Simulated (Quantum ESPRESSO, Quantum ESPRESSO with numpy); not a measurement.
# AlN (2H polytype, cell built by hand): Seebeck coefficient, 300 K against p-type doping, fitted and tested on a withheld row

System: AlN (2H polytype, cell built by hand), 2 Al and 2 N in the cell, space group P6_3mc. Cell as run: a = 3.115, b = 3.115, c = 4.988 Å, angles 90.0, 90.0, 120.0°, 4 atoms. From the study “Band extrema and thermoelectric coefficients of AlN (2H polytype, cell built by hand)”.

Method: DFT PBEsol, scalar-relativistic, plane waves, GBRV ultrasoft pseudopotentials (Quantum ESPRESSO 7.5). Settings shared by all rows: cutoff 45 Ry. Semilocal functionals usually give gaps that are too small, and light masses that are too light along with them. The cell was built by hand with ideal stacking and relaxed free-standing, without a substrate.

Mean of the diagonal.

Results; the value marked ? is withheld:

```tsv
p-type doping (cm⁻³)	Seebeck coefficient, 300 K (μV/K)
1.000e17	764.8
1.000e18	566.5
3.000e18	472.1
1.000e19	?
3.000e19	277.8
1.000e20	183.7
3.000e20	113.4
1.000e21	76.4
```

Q: Fit the rows given and predict the Seebeck coefficient, 300 K at p-type doping = 1.000e19 cm⁻³.

**Law.** For a non-degenerate semiconductor the Seebeck coefficient moves by (k/e) ln 10 = 198 μV/K for each decade of carriers, a straight line in log10 n. Only rows with |S| over 200 μV/K (a picked bound, near the onset of degeneracy) and past any maximum of |S| are used. In symbols, S = c0 + c1 log10 n, with Seebeck coefficient, 300 K in μV/K.

**Fit.** Least squares on 4 rows: the means are 18.2385 for log10 n and 520.3 for the value; the sums about the means are Sxx = 3.18153 and Sxy = -625.664. So c1 = Sxy/Sxx = -196.655 and c0 = 520.3 − c1 × 18.2385 = 4106.99.

```tsv
p-type doping (cm⁻³)	log10 n	computed	fit	computed − fit
1.000e17	17	764.8	763.85	0.95
1.000e18	18	566.5	567.20	-0.70
3.000e18	18.477	472.1	473.40	-1.30
3.000e19	19.477	277.8	276.74	1.06
```

The slope is -197 μV/K a decade, 99 % of the non-degenerate 198.

**Prediction.** At p-type doping = 1.000e19 cm⁻³, log10 n = 19, so the law predicts 370.54 μV/K. The computed value is 369.5 μV/K, 1.04 below the prediction (0.3 % of it). The row lies between fitted rows, so this is an interpolation. The miss is about equal to the rms residual of the fit, 1.02.

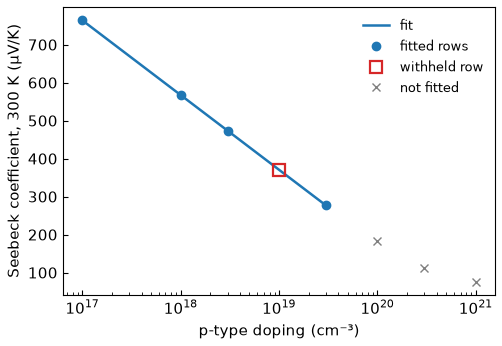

The rows, the fitted law and the withheld row.

Measured cost of this study's runs, whether or not they are used above (Quantum ESPRESSO's pw.x, PBEsol, AlN, 4 atoms, cutoff 45 Ry), all on 4 MPI ranks of Intel Xeon at 2.70GHz, shared host:

| run | k-mesh | dense mesh | runs | wall time |
| --- | --- | --- | --- | --- |
| SCF | 6×6×4 | – | 1 | 3.5 s |
| cell relaxation | 9×9×4 | – | 1 | 18 s |
| SCF | 9×9×4 | – | 1 | 5.5 s |
| states at fixed density | 18×18×8 | 18×18×8 | 1 | 8.8 s |
| bands at fixed density | – | – | 4 | 2.4 to 10 s each |

Each time is that of one step. Some steps read the files of earlier runs, which need not all be listed here.

[Launcher and loader lines and one remark on files are left out of these logs.]

[Logs are printed without paths, hosts, clocks, repeated set-up lines and the standing remarks that a program may print on its own settings, such as how far it seeks lower states.]

[Hosts, paths, dates, database ids (printed as entryN), source tags and the programs' standing remarks are cut or masked in the printed files.]
